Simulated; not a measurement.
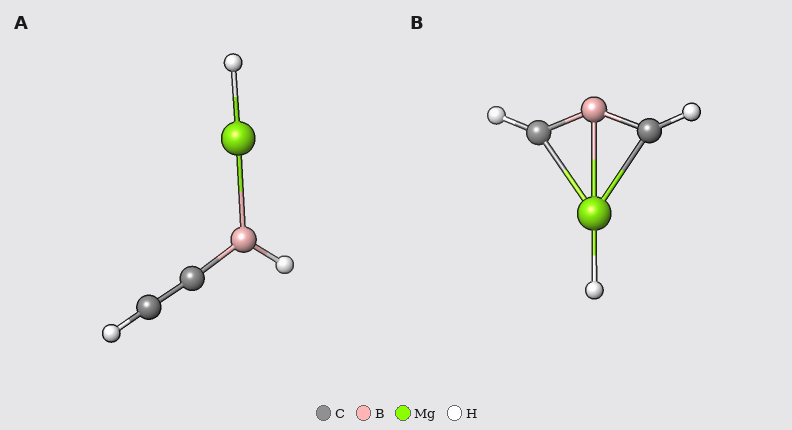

2 stationary structures of one formula. Geometries: PBE0-D4/def2-TZVP. Electronic energies: B3LYP-D4/def2-TZVPP, without zero-point energy. No frequency run is at hand to confirm each as a minimum. Each is one conformer, not always the lowest.

Question: Which is lowest in energy, and by how much?

Answer: A is lowest (Cs); B lies 71.3 kJ/mol above it (C2v).

Give E(B) − E(A) in kJ/mol at these levels too: B3LYP-D4/def2-TZVPP; PBE-D4/def2-TZVPP; RHF-CCSD(T) (frozen core)/def2-TZVPP; PBE0-D4/def2-TZVPP; ωB97M-V/def2-TZVPP; r2SCAN-D4/def2-TZVPP; PBE0-D4/def2-TZVP.

| level | E(B) − E(A) (kJ/mol) |
| --- | --- |
| B3LYP-D4/def2-TZVPP | +71.3 |
| PBE-D4/def2-TZVPP | +56.7 |
| RHF-CCSD(T) (frozen core)/def2-TZVPP | +63.4 |
| PBE0-D4/def2-TZVPP | +69.3 |
| ωB97M-V/def2-TZVPP | +76.3 |
| r2SCAN-D4/def2-TZVPP | +50.9 |
| PBE0-D4/def2-TZVP | +69.9 |

Timing: 14 timed runs behind this (inputs of 7 atoms) took 1.4 to 32 s of wall time each (median 2.5 s), on 2 threads of AMD EPYC 7B13. The hosts were shared, so the times are rough. The program was a development build.
